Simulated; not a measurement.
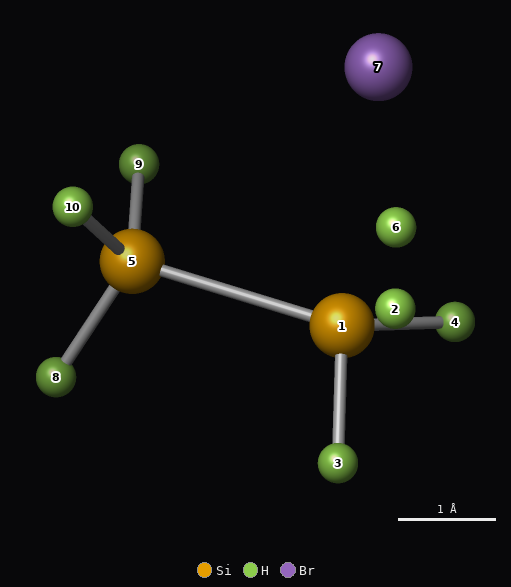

Fig. 1: The structure as given in the input (ball-and-stick view, seen at a tilt; atoms are numbered from 1 in the order of the input).

## Molecular dynamics of Si₂H₇Br (part 1 of 5)

The run: molecular dynamics of Si₂H₇Br. Method and program: RKS PBE0/def2-SVP.

It belongs to a series of runs on one base structure; here: dynamics from the highest image of the converged band. Figures and captions count atoms from 1; the log counts them from 0 in places.

## Input
```yaml
crystal:
  periodic: [false, false, false]
  atoms:
    - { symbol: Si, position_ang: [-0.645445, -0.56272, -0.349641] }
    - { symbol: H, position_ang: [0.202534, -1.018686, -1.823539] }
    - { symbol: H, position_ang: [-0.535851, -2.064432, -0.213219] }
    - { symbol: H, position_ang: [-2.075368, -0.313914, -0.658486] }
    - { symbol: Si, position_ang: [0.549663, 0.442255, 1.391159] }
    - { symbol: H, position_ang: [0.198118, -0.152301, -1.932979] }
    - { symbol: Br, position_ang: [-0.104706, 1.777966, -1.637041] }
    - { symbol: H, position_ang: [0.532744, -0.459034, 2.58818] }
    - { symbol: H, position_ang: [-0.077696, 1.75179, 1.714298] }
    - { symbol: H, position_ang: [1.955808, 0.599077, 0.921169] }
basis:
  gaussian: { orbitals: def2-SVP }
hamiltonian:
  xc: pbe0
md:
  timestep: 0.5
  n_steps: 200
  ensemble: nve
  temperature: 300.0
  initial_velocities: maxwell_boltzmann
  seed: 6708
```

Launch command:
```bash
dft run input.yaml --threads 2 --pin off --max-ram 3072MiB --backend cpu --events-out ev --progress --plain --runs-dir out
```

## What the program printed
```
Engine: dft, x86_64-unknown-linux-gnu
Functional definition: PBE0
  parameter a = 0.25
  parameter kappa = 0.804
  parameter beta = 0.06672455060314922
  exchange = (1 - a)*pbe_x(kappa = kappa, mu = beta*pi^2/3) + a*exact_x
  correlation = pbe_c(beta = beta)
1064 factors; integrals over basis functions are off by at most 3.2e-4 eV
mean field evaluation 1: about -85884.7888 eV, gradient 1.2e1 eV
mean field evaluation 2: about -85884.7540 eV, gradient 1.3e1 eV
mean field evaluation 4: about -85885.2956 eV, gradient 3.2e-1 eV
mean field evaluation 8: about -85885.2993 eV, gradient 2.1e-2 eV
mean field -85885.29925922 eV, -3156.2265326296 hartree, gradient 4.1e-5 eV, S^2 0.000000; 0 other end points of the search recorded, 0 dependent functions left out
the calculation of the forces begins
reference -85885.29928641 eV, -3156.2265336289 hartree; 35, 35 occupied and 68, 68 virtual orbitals, 1064 factors
md step     0: t =     0.00 fs  T =   300.0 K  F+E_penalty+E_count = -85885.29925922 eV  E_kin = 0.310224 eV  conserved = -85884.98903522 eV  (23 SCF iters)
these checks for a lower state are left out or cut short: starts, cluster_reference, orbital_swaps, neighbouring_geometries, increment
1064 factors; integrals over basis functions are off by at most 3.3e-4 eV
mean field evaluation 16: about -85885.2905 eV, gradient 7.7e-1 eV
mean field -85885.29547698 eV, -3156.2263936347 hartree, gradient 2.0e-5 eV, S^2 0.000000; 0 other end points of the search recorded, 0 dependent functions left out
the calculation of the forces begins
reference -85885.29550417 eV, -3156.2263946343 hartree; 35, 35 occupied and 68, 68 virtual orbitals, 1064 factors
md step     1: t =     0.50 fs  T =   296.4 K  F+E_penalty+E_count = -85885.29547698 eV  E_kin = 0.306466 eV  conserved = -85884.98901103 eV  (23 SCF iters)
[... from here on the SCF iterations and repeated set-up lines of each step are left out, up to the last step ...]
md step     2: t =     1.00 fs  T =   285.9 K  F+E_penalty+E_count = -85885.28453664 eV  E_kin = 0.295603 eV  conserved = -85884.98893341 eV  (23 SCF iters)
md step     3: t =     1.50 fs  T =   269.7 K  F+E_penalty+E_count = -85885.26767699 eV  E_kin = 0.278859 eV  conserved = -85884.98881798 eV  (23 SCF iters)
md step     4: t =     2.00 fs  T =   249.6 K  F+E_penalty+E_count = -85885.24674400 eV  E_kin = 0.258060 eV  conserved = -85884.98868378 eV  (23 SCF iters)
md step     5: t =     2.50 fs  T =   227.6 K  F+E_penalty+E_count = -85885.22387412 eV  E_kin = 0.235320 eV  conserved = -85884.98855405 eV  (24 SCF iters)
md step     6: t =     3.00 fs  T =   205.7 K  F+E_penalty+E_count = -85885.20114500 eV  E_kin = 0.212699 eV  conserved = -85884.98844631 eV  (23 SCF iters)
md step     7: t =     3.50 fs  T =   185.6 K  F+E_penalty+E_count = -85885.18027402 eV  E_kin = 0.191898 eV  conserved = -85884.98837562 eV  (23 SCF iters)
md step     8: t =     4.00 fs  T =   168.3 K  F+E_penalty+E_count = -85885.16238805 eV  E_kin = 0.174039 eV  conserved = -85884.98834912 eV  (23 SCF iters)
md step     9: t =     4.50 fs  T =   154.3 K  F+E_penalty+E_count = -85885.14791027 eV  E_kin = 0.159544 eV  conserved = -85884.98836665 eV  (23 SCF iters)
md step    10: t =     5.00 fs  T =   143.3 K  F+E_penalty+E_count = -85885.13656798 eV  E_kin = 0.148148 eV  conserved = -85884.98841971 eV  (22 SCF iters)
md step    11: t =     5.50 fs  T =   134.4 K  F+E_penalty+E_count = -85885.12751960 eV  E_kin = 0.139025 eV  conserved = -85884.98849419 eV  (23 SCF iters)
md step    12: t =     6.00 fs  T =   126.7 K  F+E_penalty+E_count = -85885.11957416 eV  E_kin = 0.131001 eV  conserved = -85884.98857363 eV  (23 SCF iters)
md step    13: t =     6.50 fs  T =   118.8 K  F+E_penalty+E_count = -85885.11146538 eV  E_kin = 0.122825 eV  conserved = -85884.98864020 eV  (23 SCF iters)
md step    14: t =     7.00 fs  T =   109.7 K  F+E_penalty+E_count = -85885.10214192 eV  E_kin = 0.113465 eV  conserved = -85884.98867701 eV  (23 SCF iters)
md step    15: t =     7.50 fs  T =    99.0 K  F+E_penalty+E_count = -85885.09102844 eV  E_kin = 0.102356 eV  conserved = -85884.98867283 eV  (23 SCF iters)
md step    16: t =     8.00 fs  T =    86.6 K  F+E_penalty+E_count = -85885.07820298 eV  E_kin = 0.089579 eV  conserved = -85884.98862417 eV  (23 SCF iters)
md step    17: t =     8.50 fs  T =    73.4 K  F+E_penalty+E_count = -85885.06444810 eV  E_kin = 0.075910 eV  conserved = -85884.98853807 eV  (23 SCF iters)
md step    18: t =     9.00 fs  T =    60.6 K  F+E_penalty+E_count = -85885.05114243 eV  E_kin = 0.062713 eV  conserved = -85884.98842955 eV  (21 SCF iters)
md step    19: t =     9.50 fs  T =    50.0 K  F+E_penalty+E_count = -85885.04000863 eV  E_kin = 0.051688 eV  conserved = -85884.98832096 eV  (23 SCF iters)
md step    20: t =    10.00 fs  T =    43.1 K  F+E_penalty+E_count = -85885.03276527 eV  E_kin = 0.044531 eV  conserved = -85884.98823473 eV  (24 SCF iters)
md step    21: t =    10.50 fs  T =    41.2 K  F+E_penalty+E_count = -85885.03077939 eV  E_kin = 0.042592 eV  conserved = -85884.98818690 eV  (22 SCF iters)
md step    22: t =    11.00 fs  T =    45.1 K  F+E_penalty+E_count = -85885.03481048 eV  E_kin = 0.046626 eV  conserved = -85884.98818458 eV  (23 SCF iters)
md step    23: t =    11.50 fs  T =    54.8 K  F+E_penalty+E_count = -85885.04489389 eV  E_kin = 0.056668 eV  conserved = -85884.98822624 eV  (23 SCF iters)
md step    24: t =    12.00 fs  T =    69.7 K  F+E_penalty+E_count = -85885.06036256 eV  E_kin = 0.072059 eV  conserved = -85884.98830374 eV  (24 SCF iters)
md step    25: t =    12.50 fs  T =    88.6 K  F+E_penalty+E_count = -85885.07997361 eV  E_kin = 0.091568 eV  conserved = -85884.98840543 eV  (24 SCF iters)
md step    26: t =    13.00 fs  T =   109.8 K  F+E_penalty+E_count = -85885.10209743 eV  E_kin = 0.113580 eV  conserved = -85884.98851752 eV  (23 SCF iters)
md step    27: t =    13.50 fs  T =   131.8 K  F+E_penalty+E_count = -85885.12493974 eV  E_kin = 0.136314 eV  conserved = -85884.98862608 eV  (23 SCF iters)
md step    28: t =    14.00 fs  T =   152.8 K  F+E_penalty+E_count = -85885.14676851 eV  E_kin = 0.158051 eV  conserved = -85884.98871706 eV  (23 SCF iters)
md step    29: t =    14.50 fs  T =   171.5 K  F+E_penalty+E_count = -85885.16612806 eV  E_kin = 0.177347 eV  conserved = -85884.98878099 eV  (25 SCF iters)
md step    30: t =    15.00 fs  T =   186.8 K  F+E_penalty+E_count = -85885.18200330 eV  E_kin = 0.193192 eV  conserved = -85884.98881095 eV  (25 SCF iters)
md step    31: t =    15.50 fs  T =   198.4 K  F+E_penalty+E_count = -85885.19392312 eV  E_kin = 0.205118 eV  conserved = -85884.98880551 eV  (25 SCF iters)
md step    32: t =    16.00 fs  T =   206.2 K  F+E_penalty+E_count = -85885.20198036 eV  E_kin = 0.213212 eV  conserved = -85884.98876801 eV  (25 SCF iters)
md step    33: t =    16.50 fs  T =   210.9 K  F+E_penalty+E_count = -85885.20677260 eV  E_kin = 0.218064 eV  conserved = -85884.98870907 eV  (25 SCF iters)
md step    34: t =    17.00 fs  T =   213.3 K  F+E_penalty+E_count = -85885.20925856 eV  E_kin = 0.220621 eV  conserved = -85884.98863769 eV  (25 SCF iters)
md step    35: t =    17.50 fs  T =   214.7 K  F+E_penalty+E_count = -85885.21057772 eV  E_kin = 0.222009 eV  conserved = -85884.98856853 eV  (25 SCF iters)
md step    36: t =    18.00 fs  T =   216.0 K  F+E_penalty+E_count = -85885.21183221 eV  E_kin = 0.223317 eV  conserved = -85884.98851479 eV  (25 SCF iters)
md step    37: t =    18.50 fs  T =   218.0 K  F+E_penalty+E_count = -85885.21388490 eV  E_kin = 0.225400 eV  conserved = -85884.98848533 eV  (25 SCF iters)
md step    38: t =    19.00 fs  T =   221.2 K  F+E_penalty+E_count = -85885.21720861 eV  E_kin = 0.228722 eV  conserved = -85884.98848624 eV  (25 SCF iters)
md step    39: t =    19.50 fs  T =   225.6 K  F+E_penalty+E_count = -85885.22180350 eV  E_kin = 0.233288 eV  conserved = -85884.98851562 eV  (24 SCF iters)
md step    40: t =    20.00 fs  T =   230.8 K  F+E_penalty+E_count = -85885.22721290 eV  E_kin = 0.238645 eV  conserved = -85884.98856773 eV  (24 SCF iters)
md step    41: t =    20.50 fs  T =   235.9 K  F+E_penalty+E_count = -85885.23261928 eV  E_kin = 0.243987 eV  conserved = -85884.98863191 eV  (23 SCF iters)
md step    42: t =    21.00 fs  T =   240.1 K  F+E_penalty+E_count = -85885.23700975 eV  E_kin = 0.248313 eV  conserved = -85884.98869625 eV  (23 SCF iters)
md step    43: t =    21.50 fs  T =   242.4 K  F+E_penalty+E_count = -85885.23937318 eV  E_kin = 0.250625 eV  conserved = -85884.98874771 eV  (23 SCF iters)
md step    44: t =    22.00 fs  T =   241.9 K  F+E_penalty+E_count = -85885.23890488 eV  E_kin = 0.250129 eV  conserved = -85884.98877587 eV  (23 SCF iters)
md step    45: t =    22.50 fs  T =   238.3 K  F+E_penalty+E_count = -85885.23518341 eV  E_kin = 0.246411 eV  conserved = -85884.98877204 eV  (23 SCF iters)
md step    46: t =    23.00 fs  T =   231.7 K  F+E_penalty+E_count = -85885.22830666 eV  E_kin = 0.239576 eV  conserved = -85884.98873095 eV  (23 SCF iters)
md step    47: t =    23.50 fs  T =   222.7 K  F+E_penalty+E_count = -85885.21896661 eV  E_kin = 0.230315 eV  conserved = -85884.98865192 eV  (23 SCF iters)
md step    48: t =    24.00 fs  T =   212.7 K  F+E_penalty+E_count = -85885.20844790 eV  E_kin = 0.219908 eV  conserved = -85884.98854040 eV  (23 SCF iters)
md step    49: t =    24.50 fs  T =   203.2 K  F+E_penalty+E_count = -85885.19853668 eV  E_kin = 0.210129 eV  conserved = -85884.98840784 eV  (23 SCF iters)
md step    50: t =    25.00 fs  T =   196.4 K  F+E_penalty+E_count = -85885.19133853 eV  E_kin = 0.203069 eV  conserved = -85884.98826983 eV  (23 SCF iters)
md step    51: t =    25.50 fs  T =   194.3 K  F+E_penalty+E_count = -85885.18902663 eV  E_kin = 0.200882 eV  conserved = -85884.98814496 eV  (23 SCF iters)
md step    52: t =    26.00 fs  T =   198.7 K  F+E_penalty+E_count = -85885.19355694 eV  E_kin = 0.205508 eV  conserved = -85884.98804935 eV  (23 SCF iters)
md step    53: t =    26.50 fs  T =   211.2 K  F+E_penalty+E_count = -85885.20641670 eV  E_kin = 0.218422 eV  conserved = -85884.98799452 eV  (24 SCF iters)
md step    54: t =    27.00 fs  T =   232.5 K  F+E_penalty+E_count = -85885.22845686 eV  E_kin = 0.240475 eV  conserved = -85884.98798214 eV  (24 SCF iters)
md step    55: t =    27.50 fs  T =   262.9 K  F+E_penalty+E_count = -85885.25985643 eV  E_kin = 0.271848 eV  conserved = -85884.98800800 eV  (24 SCF iters)
md step    56: t =    28.00 fs  T =   301.9 K  F+E_penalty+E_count = -85885.30020235 eV  E_kin = 0.312139 eV  conserved = -85884.98806329 eV  (24 SCF iters)
md step    57: t =    28.50 fs  T =   348.6 K  F+E_penalty+E_count = -85885.34864236 eV  E_kin = 0.360502 eV  conserved = -85884.98814016 eV  (24 SCF iters)
md step    58: t =    29.00 fs  T =   402.1 K  F+E_penalty+E_count = -85885.40402658 eV  E_kin = 0.415787 eV  conserved = -85884.98823951 eV  (24 SCF iters)
md step    59: t =    29.50 fs  T =   460.9 K  F+E_penalty+E_count = -85885.46493577 eV  E_kin = 0.476560 eV  conserved = -85884.98837557 eV  (24 SCF iters)
md step    60: t =    30.00 fs  T =   523.1 K  F+E_penalty+E_count = -85885.52951365 eV  E_kin = 0.540934 eV  conserved = -85884.98858003 eV  (22 SCF iters)
md step    61: t =    30.50 fs  T =   586.2 K  F+E_penalty+E_count = -85885.59505434 eV  E_kin = 0.606153 eV  conserved = -85884.98890102 eV  (23 SCF iters)
md step    62: t =    31.00 fs  T =   646.0 K  F+E_penalty+E_count = -85885.65738381 eV  E_kin = 0.667996 eV  conserved = -85884.98938795 eV  (22 SCF iters)
md step    63: t =    31.50 fs  T =   696.5 K  F+E_penalty+E_count = -85885.71027245 eV  E_kin = 0.720220 eV  conserved = -85884.99005238 eV  (22 SCF iters)
md step    64: t =    32.00 fs  T =   729.8 K  F+E_penalty+E_count = -85885.74544648 eV  E_kin = 0.754643 eV  conserved = -85884.99080393 eV  (22 SCF iters)
md step    65: t =    32.50 fs  T =   737.6 K  F+E_penalty+E_count = -85885.75413089 eV  E_kin = 0.762753 eV  conserved = -85884.99137807 eV  (22 SCF iters)
md step    66: t =    33.00 fs  T =   715.3 K  F+E_penalty+E_count = -85885.73105872 eV  E_kin = 0.739717 eV  conserved = -85884.99134181 eV  (22 SCF iters)
md step    67: t =    33.50 fs  T =   667.6 K  F+E_penalty+E_count = -85885.68061280 eV  E_kin = 0.690304 eV  conserved = -85884.99030913 eV  (22 SCF iters)
md step    68: t =    34.00 fs  T =   612.4 K  F+E_penalty+E_count = -85885.62171507 eV  E_kin = 0.633318 eV  conserved = -85884.98839696 eV  (22 SCF iters)
md step    69: t =    34.50 fs  T =   578.8 K  F+E_penalty+E_count = -85885.58507766 eV  E_kin = 0.598544 eV  conserved = -85884.98653384 eV  (22 SCF iters)
md step    70: t =    35.00 fs  T =   592.9 K  F+E_penalty+E_count = -85885.59911147 eV  E_kin = 0.613111 eV  conserved = -85884.98600014 eV  (22 SCF iters)
md step    71: t =    35.50 fs  T =   661.8 K  F+E_penalty+E_count = -85885.67166847 eV  E_kin = 0.684378 eV  conserved = -85884.98729004 eV  (23 SCF iters)
md step    72: t =    36.00 fs  T =   767.5 K  F+E_penalty+E_count = -85885.78321906 eV  E_kin = 0.793621 eV  conserved = -85884.98959757 eV  (23 SCF iters)
md step    73: t =    36.50 fs  T =   876.9 K  F+E_penalty+E_count = -85885.89834896 eV  E_kin = 0.906748 eV  conserved = -85884.99160127 eV  (23 SCF iters)
md step    74: t =    37.00 fs  T =   959.7 K  F+E_penalty+E_count = -85885.98497375 eV  E_kin = 0.992450 eV  conserved = -85884.99252404 eV  (23 SCF iters)
md step    75: t =    37.50 fs  T =  1000.0 K  F+E_penalty+E_count = -85886.02646579 eV  E_kin = 1.034083 eV  conserved = -85884.99238234 eV  (23 SCF iters)
md step    76: t =    38.00 fs  T =   996.8 K  F+E_penalty+E_count = -85886.02239717 eV  E_kin = 1.030801 eV  conserved = -85884.99159628 eV  (23 SCF iters)
md step    77: t =    38.50 fs  T =   959.6 K  F+E_penalty+E_count = -85885.98284777 eV  E_kin = 0.992258 eV  conserved = -85884.99058953 eV  (23 SCF iters)
md step    78: t =    39.00 fs  T =   901.7 K  F+E_penalty+E_count = -85885.92208777 eV  E_kin = 0.932453 eV  conserved = -85884.98963435 eV  (23 SCF iters)
md step    79: t =    39.50 fs  T =   836.9 K  F+E_penalty+E_count = -85885.85427437 eV  E_kin = 0.865423 eV  conserved = -85884.98885174 eV  (23 SCF iters)
md step    80: t =    40.00 fs  T =   776.6 K  F+E_penalty+E_count = -85885.79134670 eV  E_kin = 0.803076 eV  conserved = -85884.98827065 eV  (23 SCF iters)
md step    81: t =    40.50 fs  T =   729.6 K  F+E_penalty+E_count = -85885.74236744 eV  E_kin = 0.754491 eV  conserved = -85884.98787613 eV  (23 SCF iters)
md step    82: t =    41.00 fs  T =   702.0 K  F+E_penalty+E_count = -85885.71358490 eV  E_kin = 0.725942 eV  conserved = -85884.98764246 eV  (24 SCF iters)
md step    83: t =    41.50 fs  T =   697.4 K  F+E_penalty+E_count = -85885.70873243 eV  E_kin = 0.721184 eV  conserved = -85884.98754842 eV  (23 SCF iters)
md step    84: t =    42.00 fs  T =   717.3 K  F+E_penalty+E_count = -85885.72931437 eV  E_kin = 0.741732 eV  conserved = -85884.98758278 eV  (23 SCF iters)
md step    85: t =    42.50 fs  T =   761.1 K  F+E_penalty+E_count = -85885.77476027 eV  E_kin = 0.787011 eV  conserved = -85884.98774877 eV  (23 SCF iters)
md step    86: t =    43.00 fs  T =   826.2 K  F+E_penalty+E_count = -85885.84238827 eV  E_kin = 0.854323 eV  conserved = -85884.98806477 eV  (22 SCF iters)
md step    87: t =    43.50 fs  T =   907.7 K  F+E_penalty+E_count = -85885.92717085 eV  E_kin = 0.938612 eV  conserved = -85884.98855898 eV  (23 SCF iters)
md step    88: t =    44.00 fs  T =   998.1 K  F+E_penalty+E_count = -85886.02137452 eV  E_kin = 1.032115 eV  conserved = -85884.98925964 eV  (23 SCF iters)
md step    89: t =    44.50 fs  T =  1087.1 K  F+E_penalty+E_count = -85886.11426603 eV  E_kin = 1.124102 eV  conserved = -85884.99016426 eV  (22 SCF iters)
md step    90: t =    45.00 fs  T =  1161.6 K  F+E_penalty+E_count = -85886.19234117 eV  E_kin = 1.201149 eV  conserved = -85884.99119264 eV  (22 SCF iters)
md step    91: t =    45.50 fs  T =  1207.6 K  F+E_penalty+E_count = -85886.24082638 eV  E_kin = 1.248714 eV  conserved = -85884.99211227 eV  (23 SCF iters)
md step    92: t =    46.00 fs  T =  1213.6 K  F+E_penalty+E_count = -85886.24742330 eV  E_kin = 1.254925 eV  conserved = -85884.99249837 eV  (23 SCF iters)
md step    93: t =    46.50 fs  T =  1176.7 K  F+E_penalty+E_count = -85886.20868058 eV  E_kin = 1.216836 eV  conserved = -85884.99184453 eV  (23 SCF iters)
md step    94: t =    47.00 fs  T =  1109.3 K  F+E_penalty+E_count = -85886.13706868 eV  E_kin = 1.147124 eV  conserved = -85884.98994455 eV  (23 SCF iters)
md step    95: t =    47.50 fs  T =  1040.2 K  F+E_penalty+E_count = -85886.06303839 eV  E_kin = 1.075631 eV  conserved = -85884.98740705 eV  (23 SCF iters)
md step    96: t =    48.00 fs  T =  1005.3 K  F+E_penalty+E_count = -85886.02518010 eV  E_kin = 1.039522 eV  conserved = -85884.98565773 eV  (21 SCF iters)
md step    97: t =    48.50 fs  T =  1028.5 K  F+E_penalty+E_count = -85886.04947191 eV  E_kin = 1.063570 eV  conserved = -85884.98590234 eV  (21 SCF iters)
md step    98: t =    49.00 fs  T =  1106.6 K  F+E_penalty+E_count = -85886.13229005 eV  E_kin = 1.144327 eV  conserved = -85884.98796291 eV  (22 SCF iters)
md step    99: t =    49.50 fs  T =  1211.1 K  F+E_penalty+E_count = -85886.24288566 eV  E_kin = 1.252419 eV  conserved = -85884.99046663 eV  (22 SCF iters)
md step   100: t =    50.00 fs  T =  1306.2 K  F+E_penalty+E_count = -85886.34281944 eV  E_kin = 1.350689 eV  conserved = -85884.99213031 eV  (22 SCF iters)
md step   101: t =    50.50 fs  T =  1365.8 K  F+E_penalty+E_count = -85886.40494871 eV  E_kin = 1.412391 eV  conserved = -85884.99255794 eV  (23 SCF iters)
md step   102: t =    51.00 fs  T =  1381.1 K  F+E_penalty+E_count = -85886.42021790 eV  E_kin = 1.428155 eV  conserved = -85884.99206241 eV  (23 SCF iters)
md step   103: t =    51.50 fs  T =  1356.6 K  F+E_penalty+E_count = -85886.39392938 eV  E_kin = 1.402788 eV  conserved = -85884.99114117 eV  (23 SCF iters)
md step   104: t =    52.00 fs  T =  1304.0 K  F+E_penalty+E_count = -85886.33865321 eV  E_kin = 1.348486 eV  conserved = -85884.99016757 eV  (23 SCF iters)
md step   105: t =    52.50 fs  T =  1237.1 K  F+E_penalty+E_count = -85886.26855200 eV  E_kin = 1.279226 eV  conserved = -85884.98932632 eV  (23 SCF iters)
md step   106: t =    53.00 fs  T =  1167.9 K  F+E_penalty+E_count = -85886.19632618 eV  E_kin = 1.207652 eV  conserved = -85884.98867369 eV  (23 SCF iters)
md step   107: t =    53.50 fs  T =  1106.2 K  F+E_penalty+E_count = -85886.13211094 eV  E_kin = 1.143911 eV  conserved = -85884.98819983 eV  (23 SCF iters)
md step   108: t =    54.00 fs  T =  1059.4 K  F+E_penalty+E_count = -85886.08341184 eV  E_kin = 1.095533 eV  conserved = -85884.98787850 eV  (38 SCF iters)
md step   109: t =    54.50 fs  T =  1032.5 K  F+E_penalty+E_count = -85886.05539284 eV  E_kin = 1.067706 eV  conserved = -85884.98768674 eV  (38 SCF iters)
md step   110: t =    55.00 fs  T =  1028.5 K  F+E_penalty+E_count = -85886.05115627 eV  E_kin = 1.063542 eV  conserved = -85884.98761430 eV  (38 SCF iters)
md step   111: t =    55.50 fs  T =  1048.4 K  F+E_penalty+E_count = -85886.07184897 eV  E_kin = 1.084180 eV  conserved = -85884.98766947 eV  (37 SCF iters)
```

Run time: the PBE0/def2-SVP dynamics run behind this (10 atoms in its input) took 4.7 min (wall time) on 2 threads of Intel Xeon 6975P-C (Granite Rapids), with a peak memory of 0.25 GiB. The host was shared, and the program was a development build.
